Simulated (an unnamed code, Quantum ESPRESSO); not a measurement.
# 1T-ZrSSe, 1 layer against a metal electrode: the electrode's level over the Fermi level at a withheld member of a series

Method. Quantum ESPRESSO 7.5, PBE, GBRV ultrasoft. The slab is relaxed neutral under PBE-D3(BJ), then held. ESM with bc3: vacuum below and a metal electrode about 6 Å above the top atoms. Fermi-Dirac smearing of 0.004 Ry and a dense mesh. Charges are set per cell from the starting area. The series steps the charge of the slab (positive: electrons removed).

```tsv
charge of the slab	electrode's level over the Fermi level (eV)
1 ×10¹³ e/cm²	6.756
2 ×10¹³ e/cm²	7.794
3 ×10¹³ e/cm²	8.818
4.5 ×10¹³ e/cm²	10.348
6 ×10¹³ e/cm²	11.879
7 ×10¹³ e/cm²	12.905
```

To predict: What is the electrode's level over the Fermi level at 8 ×10¹³ e/cm²?

**Worked estimate.** The rows at 6 ×10¹³ e/cm² and 7 ×10¹³ e/cm² give a slope of (12.905 − (11.879))/(7 − (6)) = 1.026, so a straight line gives 13.931 eV. A parabola through these and the row at 4.5 ×10¹³ e/cm² gives 13.935 eV.

**Check.** 13.932 eV. The line misses by −0.001 and the parabola by +0.003 eV. Both misses are under 5 % of the step from the nearer row.

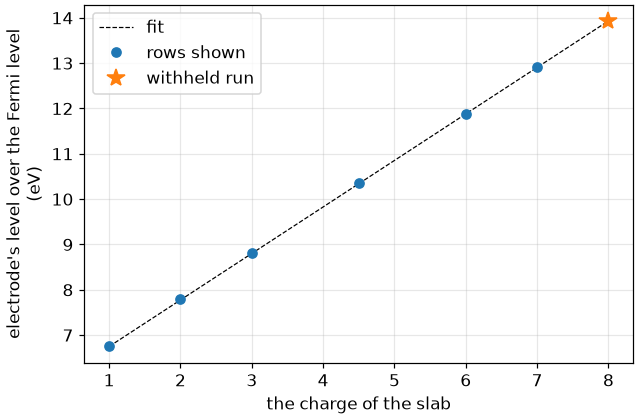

The rows shown, the fit and the withheld run.

Caveats: Vacuum fills the gap; ions don't answer the charge; added electrons can spill towards the electrode at the most negative charges. Charges count on the starting cell, which the relaxation changed by some per cent. Members without a usable value, or on the other side of zero field or charge, are not listed.

Measured cost of this study's runs, whether or not they are used above (Quantum ESPRESSO's pw.x, SCF, PBE, ZrSeS, 3 atoms, k-mesh 24×24×1, cutoff 40 Ry): 10 runs, 56 to 87 s each, on 4 MPI ranks of Intel Xeon Platinum 8375C at 2.90GHz (Ice Lake), shared host.

[Logs are printed without paths, hosts, clocks, repeated set-up lines and the standing remarks that a program may print on its own settings, such as how far it seeks lower states.]
